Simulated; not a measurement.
# What GeCl2 (model cell, started as rutile) distorts into, part 2 of 3

Aim: this structure of GeCl2 (model cell, started as rutile) is to be tested for unstable modes, and one is followed downhill.

DFT r2SCAN, scalar-relativistic, plane waves, PAW.

So far. Step 4 (The mode frozen in, largest atomic shift 0.14 Å): The run ends at a pressure of 1.15 GPa, with forces up to 0.086 eV/Å. Step 5 (Energy along the mode, all amplitudes (two of the runs …): The lowest of the steps tried is at 0.14 Å, 8.17 meV/atom below the parent; the bottom of the well need not coincide with a step.

The structure was built from a prototype and need not be the compound's stable phase.

## Step 6: Relaxation from the frozen mode

Starting from the lowest point found, all atoms and the cell are let go, so that strain and other modes of the same symmetry can join in.

input.yaml

```yaml
crystal:
  lattice:
    - [6.3207850091, 0.0, 0.0]
    - [0.0, 6.3207850091, 0.0]
    - [0.0, 0.0, 3.9452370847]
  atoms:
    - { symbol: Ge, position: [-0.0135686318, -0.0089553711, 0.0] }
    - { symbol: Ge, position: [0.4864313682, 0.5089553711, 0.5] }
    - { symbol: Cl, position: [0.3125436241, 0.3158886974, 0.0] }
    - { symbol: Cl, position: [0.715255804, 0.7186008772, 0.0] }
    - { symbol: Cl, position: [0.8125436241, 0.1841113026, 0.5] }
    - { symbol: Cl, position: [0.215255804, 0.7813991228, 0.5] }
kpoints:
  mp_grid: { grid: [4, 4, 8] }
hamiltonian:
  xc: r2scan
scf:
  occupations: { method: fixed }
output:
  forces: true
  stress: true
  eigenvalues: true
relax:
  adjacent_minimum: "off"
  f_tol: 0.002
  max_steps: 120
  cell: { stress_tol: 0.03 }
```

Command:

```sh
$ dft run input.yaml --threads 8 --pin off --max-ram 14336MiB --backend cpu --events-out ev --progress --plain --runs-dir out
```

Numbers of over 12 decimals in the logs are rounded to 6 here.

Output:

```text
[...]
Crystal: 6 atoms, lattice volume = 157.621 Å³
Basis set: ecut = 500 eV, 4059 PW (Γ), exchange–correlation on 192×192×120 points (64 copies of the dense FFT grid, shifted against one another)
Bands: 34, of which v1, the nominal top of the filled ones, is band 28 counted from 1 (27 counted from 0)
Symmetry: 4 space group operations
[...]
k-points: 45 of 128 (time reversal used)
[...]
SCF iter   1: F=—  HF=-12944.745511 eV  |F-HF|=—  |Δ(HF+E_count)|=         —  Δρ=4.94e-3  dr2=2.33e-2  dr2_τ=9.94e-3  ethr=1.77e-3  ⟨swp⟩=5.0  Hψ=5493  notcnv=0  defer=175
[...]
SCF iter   7: F=-12944.765398 eV  HF=-12944.765398 eV  |F-HF|=1.80e-8  |Δ(HF+E_count)|=   1.67e-7  Δρ=3.21e-6  dr2=2.39e-8  dr2_τ=1.13e-9  ethr=1.79e-10  ⟨swp⟩=10.8  Hψ=7017  notcnv=0
SCF 1 converged in 7 iterations: F = -12944.765398 eV  dr2 = 2.39e-8
[...]
relax step   1: F+E_penalty+E_count = -12944.76539806 eV  Δ(F+E_penalty+E_count) = +0.000e0 eV  max|allowed force component| = 6.396e-2 eV/Å  Δτ_max = 0.0000 Å  P = +1.154 GPa  Ω = 157.621 Å³  (7 SCF iters, dr2 threshold 1.00e-7 eV, accepted)
Crystal: 6 atoms, lattice volume = 165.312 Å³
Basis set: ecut = 500 eV, 4163 PW (Γ), exchange–correlation on 192×192×120 points (64 copies of the dense FFT grid, shifted against one another)
[...]
iter 1 solved again at ethr=4.19e-5 eV; its pass at ethr=3.10e-3 eV (dr2=2.35e-2 eV) is discarded
[...]
SCF iter   7: F=-12944.801537 eV  HF=-12944.801537 eV  |F-HF|=4.20e-8  |Δ(HF+E_count)|=   8.09e-7  Δρ=4.19e-6  dr2=5.32e-8  dr2_τ=3.35e-9  ethr=1.07e-9  ⟨swp⟩=9.6  Hψ=6941  notcnv=0
SCF 2 converged in 7 iterations: F = -12944.801537 eV  dr2 = 5.32e-8
relax step   2: F+E_penalty+E_count = -12944.80153684 eV  Δ(F+E_penalty+E_count) = -3.614e-2 eV  max|allowed force component| = 1.965e-1 eV/Å  Δτ_max = 0.0550 Å  P = -0.271 GPa  Ω = 165.312 Å³  energy of the carried Pulay correction = -1.050e-3 eV  (7 SCF iters, dr2 threshold 6.00e-7 eV, accepted)
Crystal: 6 atoms, lattice volume = 167.978 Å³
Basis set: ecut = 500 eV, 4243 PW (Γ), exchange–correlation on 192×192×120 points (64 copies of the dense FFT grid, shifted against one another)
[...]
SCF iter   6: F=-12944.818049 eV  HF=-12944.818049 eV  |F-HF|=3.34e-9  |Δ(HF+E_count)|=   2.76e-7  Δρ=8.17e-6  dr2=9.92e-8  dr2_τ=4.11e-9  ethr=1.07e-9  ⟨swp⟩=10.0  Hψ=7151  notcnv=0
SCF 3 converged in 6 iterations: F = -12944.818049 eV  dr2 = 9.92e-8
relax step   3: F+E_penalty+E_count = -12944.81804910 eV  Δ(F+E_penalty+E_count) = -1.651e-2 eV  max|allowed force component| = 2.041e-1 eV/Å  Δτ_max = 0.0398 Å  P = -0.346 GPa  Ω = 167.978 Å³  energy of the carried Pulay correction = -1.403e-3 eV  (6 SCF iters, dr2 threshold 6.00e-7 eV, accepted)
[... from here on, the SCF cycles and remarks between the steps are left out ...]
relax step   4: F+E_penalty+E_count = -12944.85844643 eV  Δ(F+E_penalty+E_count) = -4.040e-2 eV  max|allowed force component| = 1.535e-1 eV/Å  Δτ_max = 0.1381 Å  P = +0.378 GPa  Ω = 176.840 Å³  energy of the carried Pulay correction = -2.534e-3 eV  (7 SCF iters, dr2 threshold 6.00e-7 eV, accepted)
relax step   5: F+E_penalty+E_count = -12944.87603735 eV  Δ(F+E_penalty+E_count) = -1.759e-2 eV  max|allowed force component| = 3.913e-2 eV/Å  Δτ_max = 0.1103 Å  P = -0.117 GPa  Ω = 178.232 Å³  energy of the carried Pulay correction = -2.706e-3 eV  (7 SCF iters, dr2 threshold 6.00e-7 eV, accepted)
relax step   6: F+E_penalty+E_count = -12944.89236827 eV  Δ(F+E_penalty+E_count) = -1.633e-2 eV  max|allowed force component| = 1.530e-1 eV/Å  Δτ_max = 0.1976 Å  P = -0.397 GPa  Ω = 179.243 Å³  energy of the carried Pulay correction = -2.831e-3 eV  (8 SCF iters, dr2 threshold 1.37e-7 eV, accepted)
relax step   7: F+E_penalty+E_count = -12944.90424658 eV  Δ(F+E_penalty+E_count) = -1.188e-2 eV  max|allowed force component| = 7.956e-2 eV/Å  Δτ_max = 0.1112 Å  P = -0.201 GPa  Ω = 178.169 Å³  energy of the carried Pulay correction = -2.699e-3 eV  (7 SCF iters, dr2 threshold 6.00e-7 eV, accepted)
relax step   8: F+E_penalty+E_count = -12944.90226996 eV  Δ(F+E_penalty+E_count) = +1.977e-3 eV  max|allowed force component| = 1.663e-1 eV/Å  Δτ_max = 0.0440 Å  P = +0.401 GPa  Ω = 174.176 Å³  energy of the carried Pulay correction = -2.200e-3 eV  (6 SCF iters, dr2 threshold 3.96e-7 eV, rejected (line search))
relax step   9: F+E_penalty+E_count = -12944.90842938 eV  Δ(F+E_penalty+E_count) = -4.183e-3 eV  max|allowed force component| = 2.436e-2 eV/Å  Δτ_max = 0.0284 Å  P = +0.055 GPa  Ω = 174.291 Å³  energy of the carried Pulay correction = -2.215e-3 eV  (10 SCF iters, accepted)
relax step  10: F+E_penalty+E_count = -12944.90718539 eV  Δ(F+E_penalty+E_count) = +1.244e-3 eV  max|allowed force component| = 4.454e-2 eV/Å  Δτ_max = 0.0562 Å  P = -0.122 GPa  Ω = 173.810 Å³  energy of the carried Pulay correction = -2.154e-3 eV  (7 SCF iters, dr2 threshold 3.71e-8 eV, rejected (line search))
relax step  11: F+E_penalty+E_count = -12944.90850882 eV  Δ(F+E_penalty+E_count) = -7.944e-5 eV  max|allowed force component| = 1.059e-2 eV/Å  Δτ_max = 0.0090 Å  P = -0.044 GPa  Ω = 174.634 Å³  energy of the carried Pulay correction = -2.258e-3 eV  (10 SCF iters, accepted)
relax step  12: F+E_penalty+E_count = -12944.90872596 eV  Δ(F+E_penalty+E_count) = -2.171e-4 eV  max|allowed force component| = 1.564e-2 eV/Å  Δτ_max = 0.0095 Å  P = -0.011 GPa  Ω = 174.206 Å³  energy of the carried Pulay correction = -2.204e-3 eV  (6 SCF iters, dr2 threshold 2.14e-8 eV, accepted)
relax step  13: F+E_penalty+E_count = -12944.90878959 eV  Δ(F+E_penalty+E_count) = -6.363e-5 eV  max|allowed force component| = 1.523e-2 eV/Å  Δτ_max = 0.0051 Å  P = -0.015 GPa  Ω = 174.198 Å³  energy of the carried Pulay correction = -2.203e-3 eV  (5 SCF iters, dr2 threshold 1.53e-8 eV, accepted)
relax step  14: F+E_penalty+E_count = -12944.90881576 eV  Δ(F+E_penalty+E_count) = -2.618e-5 eV  max|allowed force component| = 7.313e-3 eV/Å  Δτ_max = 0.0081 Å  P = +0.031 GPa  Ω = 174.062 Å³  energy of the carried Pulay correction = -2.186e-3 eV  (6 SCF iters, dr2 threshold 1.45e-8 eV, accepted)
relax step  15: F+E_penalty+E_count = -12944.90887289 eV  Δ(F+E_penalty+E_count) = -5.713e-5 eV  max|allowed force component| = 1.142e-3 eV/Å  Δτ_max = 0.0061 Å  P = +0.010 GPa  Ω = 174.151 Å³  energy of the carried Pulay correction = -2.197e-3 eV  (6 SCF iters, dr2 threshold 3.49e-9 eV, accepted)
Basis set: ecut = 500 eV, 4421 PW (Γ), exchange–correlation on 200×216×120 points (64 copies of the dense FFT grid, shifted against one another)
[...]
SCF iter   8: F=-12944.911360 eV  HF=-12944.911360 eV  |F-HF|=1.82e-12  |Δ(HF+E_count)|=  6.37e-11  Δρ=1.80e-8  dr2=4.97e-13  dr2_τ=6.11e-14  ethr=1.00e-12  ⟨swp⟩=13.7  Hψ=8592  notcnv=0
SCF 16 converged in 8 iterations: F = -12944.911360 eV  dr2 = 4.97e-13
relax step  16: F+E_penalty+E_count = -12944.91136046 eV  Δ(F+E_penalty+E_count) = -2.488e-3 eV  max|allowed force component| = 1.312e-3 eV/Å  Δτ_max = 0.0000 Å  P = +0.010 GPa  Ω = 174.151 Å³  stress off target by 1.58e-2 GPa  SCF on the basis re-selected at this cell (its energy is not comparable with the rows above)  (8 SCF iters)
basis re-selected at this cell: Δ(F+E_penalty+E_count) = -2.488e-3 eV, ΔP = +0.000 GPa vs the last step (what re-selecting the basis moved, of the pressure what is left beyond the Pulay correction that the steps carried, after the strain that the cell walked since its last selection, with what the two solves' SCF thresholds leave and, on support functions, any second-order correction that the steps lacked; it is no measure of the basis error at this ecutwfc). The dense FFT grid was sized anew with the basis: this SCF ran on 50×54×30 points, the steps before it on 48×48×30, so part of this shift can come from that change (see relax.cell in the input reference). [rest of the remark cut]
SCF converged after 8 iterations
Free energy (F): -12944.911360 eV
[...]
Internal energy: -12944.911360 eV  (E = F + TS)
E sigma→0 (E₀):  -12944.911360 eV
Fermi energy:    2.079642 eV
[...]
--- Forces (eV/Å), atoms counted from 1 ---
  atom   1  Ge    -0.00075712     0.00131211     0.00000000
  atom   2  Ge    -0.00075712    -0.00131211     0.00000000
  atom   3  Cl     0.00074772     0.00097922     0.00000000
  atom   4  Cl     0.00000989     0.00062625     0.00000000
  atom   5  Cl     0.00074772    -0.00097922     0.00000000
  atom   6  Cl     0.00000989    -0.00062625     0.00000000
  max |Σ_I F_I| component: 9.75e-7 eV/Å
--- Stress (GPa, compression-positive) ---
        0.015772       0.000000       0.000000
        0.000000       0.010003       0.000000
        0.000000       0.000000       0.005448
  P = ⅓ Tr σ = 0.0104 GPa (0.104 kbar)
--- Band table (eV; the first three rows and the last of 45) ---
  k-point 0: bands = [... 24 lower, 0.3161, 0.4454, 0.4925, 2.0079, 4.7457, 5.0497, 6.0998, 7.1200, ... 2 higher]
  k-point 1: bands = [... 24 lower, 0.3371, 0.3605, 0.7337, 2.0796, 5.1597, 5.4030, 5.8983, 7.1362, ... 2 higher]
  k-point 2: bands = [... 24 lower, 0.2637, 0.2781, 0.8656, 1.9903, 5.6877, 6.0120, 6.0291, 6.8688, ... 2 higher]
  k-point 44: bands = [... 24 lower, 0.0910, 0.0910, 0.7470, 0.7470, 6.0406, 6.0406, 6.6480, 6.6480, ... 2 higher]
--- Relaxed structure (15 steps of the walk, 13 accepted, 1 SCFs on fresh bases) ---
  F+E_penalty+E_count = -12944.91136046 eV   max|allowed force component| = 1.312e-3 eV/Å   (the final SCF, on the basis selected at the relaxed cell)
  cell:  # Å, volume = 174.1510 Å³
    - [6.636851, 0.0, 0.0]
    - [0.0, 6.873908, 0.0]
    - [0.0, 0.0, 3.817335]
  atoms:
    - { symbol: Ge, position: [-0.036895, -0.027110, 0.0] }
    - { symbol: Ge, position: [0.463105, 0.527110, 0.5] }
    - { symbol: Cl, position: [0.266873, 0.381223, 0.0] }
    - { symbol: Cl, position: [0.784253, 0.688429, 0.0] }
    - { symbol: Cl, position: [0.766873, 0.118777, 0.5] }
    - { symbol: Cl, position: [0.284253, 0.811571, 0.5] }
```

Wall time 2.9 min (8 threads of Arm Neoverse N1, shared host); peak memory 1.1 GiB; 22 min of CPU time.

The steps of the relaxation:

```csv
step,energy less that of the first step (eV),largest force component (eV/Å),pressure (GPa),volume (Å³)
1,0.0000,0.0640,1.15,157.62
2,-0.0361,0.1965,-0.27,165.31
3,-0.0527,0.2041,-0.35,167.98
4,-0.0930,0.1535,0.38,176.84
5,-0.1106,0.0391,-0.12,178.23
6,-0.1270,0.1530,-0.40,179.24
7,-0.1388,0.0796,-0.20,178.17
8,-0.1369,0.1663,0.40,174.18
9,-0.1430,0.0244,0.06,174.29
10,-0.1418,0.0445,-0.12,173.81
11,-0.1431,0.0106,-0.04,174.63
12,-0.1433,0.0156,-0.01,174.21
13,-0.1434,0.0152,-0.02,174.20
14,-0.1434,0.0073,0.03,174.06
15,-0.1435,0.0011,0.01,174.15
16*,-0.1460,0.0013,0.01,174.15
```

Relaxation steps marked * repeat the geometry before them on a plane-wave basis chosen anew for their cell, so energy and pressure can jump there. Relaxation steps 8, 10 were tried and not accepted.

The run keeps the 4 symmetry operations that it works with, so distortions that break them were not tested.

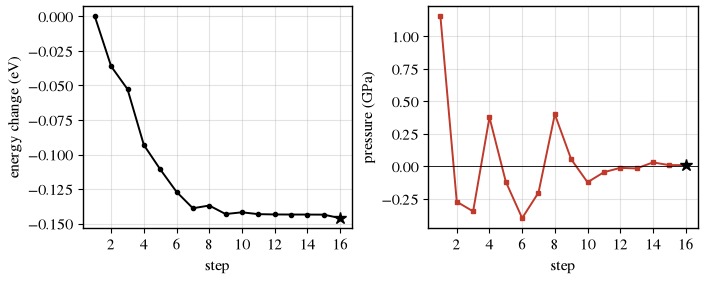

Energy and pressure along the relaxation. Stars mark steps on a basis chosen anew.

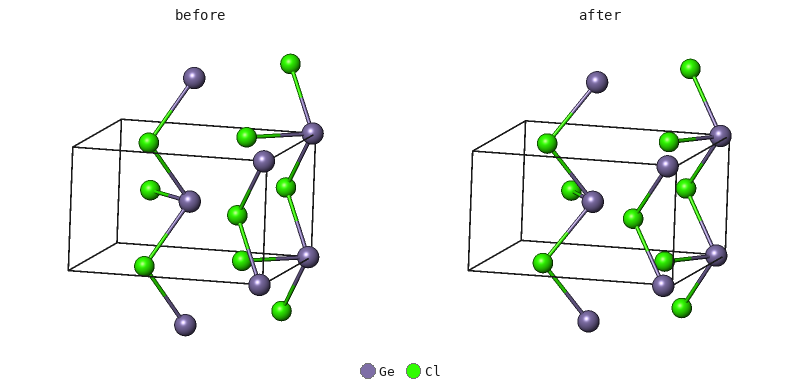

Before and after, at one scale.

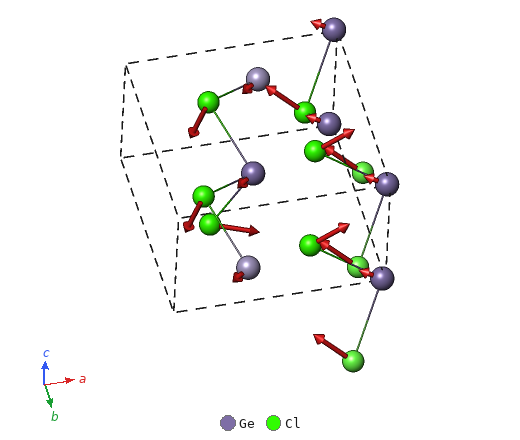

Displacements in the relaxation, exaggerated, measured against the changing cell; the longest in the cell stands for 0.54 Å. Some periodic images of atoms are drawn too.

```csv
cell as run,before,after,change
a (Å),6.321,6.637,+5.0 %
b (Å),6.321,6.874,+8.8 %
c (Å),3.945,3.817,-3.2 %
volume (Å³/atom),26.27,29.03,+10.5 %
```

The atoms that moved most (Å, as changes of fractional coordinates times the final cell):

```csv
atom,dx,dy,dz,length
Cl5,-0.303,-0.449,0.000,0.542
Cl3,-0.303,0.449,0.000,0.542
Cl6,0.458,0.207,0.000,0.503
Cl4,0.458,-0.207,0.000,0.503
Ge2,-0.155,0.125,0.000,0.199
Ge1,-0.155,-0.125,0.000,0.199
```

This step gave:

| Quantity | Value |
| --- | --- |
| pressure | 0.01041 GPa |
| gap on the k-mesh | 2.666 eV |
| volume per atom | 29.03 Å³ |

The distorted start has space group Pmn2_1; the relaxation ends in Pmn2_1.

## Step 7: The new phase in its own primitive cell

The relaxed structure is symmetrised, reduced to its primitive cell and relaxed tightly, as its phonons need.

input.yaml

```yaml
crystal:
  lattice:
    - [3.8173347234, 0.0, 0.0]
    - [0.0, 6.8739078386, 0.0]
    - [0.0, 0.0, 6.6368506675]
  atoms:
    - { symbol: Ge, position: [0.0, 0.777110285, 0.9631048543] }
    - { symbol: Ge, position: [0.5, 0.222889715, 0.4631048543] }
    - { symbol: Cl, position: [0.0, 0.3687769091, 0.26687339] }
    - { symbol: Cl, position: [0.0, 0.0615707073, 0.7842525519] }
    - { symbol: Cl, position: [0.5, 0.6312230909, 0.76687339] }
    - { symbol: Cl, position: [0.5, 0.9384292927, 0.2842525519] }
kpoints:
  mp_grid: { grid: [6, 4, 4] }
hamiltonian:
  xc: r2scan
scf:
  occupations: { method: fixed }
output:
  forces: true
  stress: true
  eigenvalues: true
relax:
  adjacent_minimum: "off"
  f_tol: 0.001
  max_steps: 60
  cell: { stress_tol: 0.01 }
```

Output:

```text
[...]
Crystal: 6 atoms, lattice volume = 174.151 Å³
Basis set: ecut = 500 eV, 4421 PW (Γ), exchange–correlation on 120×216×200 points (64 copies of the dense FFT grid, shifted against one another)
Bands: 34, of which v1, the nominal top of the filled ones, is band 28 counted from 1 (27 counted from 0)
Symmetry: 4 space group operations
[...]
cell:  # Å, volume = 174.4589 Å³
    - [3.817187, 0, 0]
    - [0, 6.878954, 6.890225116879974e-19]
    - [0, 6.652605219610243e-19, 6.643963]
  atoms:
    - { symbol: Ge, position: [0, 0.777173, 0.962942] }
    - { symbol: Ge, position: [0.5, 0.222827, 0.462942] }
    - { symbol: Cl, position: [0, 0.368635, 0.267021] }
    - { symbol: Cl, position: [0, 0.061296, 0.784268] }
    - { symbol: Cl, position: [0.5, 0.631365, 0.767021] }
    - { symbol: Cl, position: [0.5, 0.938704, 0.284268] }
[key lines of the parts left out:]
SCF converged after 5 iterations
Free energy (F): -12944.911358 eV
Fermi energy:    2.067524 eV
P = ⅓ Tr σ = -0.0003 GPa (-0.003 kbar)
```

It took 68 s on 8 threads; peak memory 1.1 GiB.

Relaxation path:

```csv
step,energy less that of the first step (eV),largest force component (eV/Å),pressure (GPa),volume (Å³)
1,0.0000,0.0013,0.01,174.15
2,0.0000,0.0038,0.00,174.34
3,0.0000,0.0028,-0.01,174.49
4,0.0000,0.0020,0.00,174.45
5,0.0000,0.0043,0.01,174.47
6,0.0000,0.0004,0.00,174.46
7*,0.0000,0.0004,0.00,174.46
```

Relaxation steps marked * repeat the geometry before them on a plane-wave basis chosen anew for their cell, so energy and pressure can jump there. Relaxation step 5 was tried and not accepted.

The run keeps the 4 symmetry operations that it works with, so distortions that break them were not tested.

```csv
"conventional cell, symmetrised",before,after,change
a (Å),3.817,3.817,-0.0 %
b (Å),6.874,6.879,+0.1 %
c (Å),6.637,6.644,+0.1 %
volume (Å³/atom),29.03,29.08,+0.2 %
```

The relaxed structure:

```cif
data_structure
_symmetry_space_group_name_H-M 'P 1'
_symmetry_Int_Tables_number 1
_cell_length_a 3.8172
_cell_length_b 6.8790
_cell_length_c 6.6440
_cell_angle_alpha 90.000
_cell_angle_beta 90.000
_cell_angle_gamma 90.000
_cell_volume 174.46
loop_
_atom_site_label
_atom_site_type_symbol
_atom_site_fract_x
_atom_site_fract_y
_atom_site_fract_z
_atom_site_occupancy
Ge1 Ge 0.00000 0.77717 0.96294 1
Ge2 Ge 0.50000 0.22283 0.46294 1
Cl3 Cl 0.00000 0.36863 0.26702 1
Cl4 Cl 0.00000 0.06130 0.78427 1
Cl5 Cl 0.50000 0.63137 0.76702 1
Cl6 Cl 0.50000 0.93870 0.28427 1
```

This step gave:

```yaml
pressure: -2.68e-4 GPa
gap_on_the_k_mesh: 2.661 eV
volume_per_atom: 29.08 Å³
direct_gap_on_mesh: 2.740 eV
```

The largest force component left is 0.41 meV/Å and the pressure is 0.000 GPa, within the tolerances set. The cell now holds 29.08 Å³/atom.

(Continued in part 3 of 3.)

[Logs are printed without paths, hosts, clocks, repeated set-up lines and the standing remarks that a program may print on its own settings, such as how far it seeks lower states.]

[Hosts, paths, dates, database ids (printed as entryN), source tags and the programs' standing remarks are cut or masked in the printed files.]
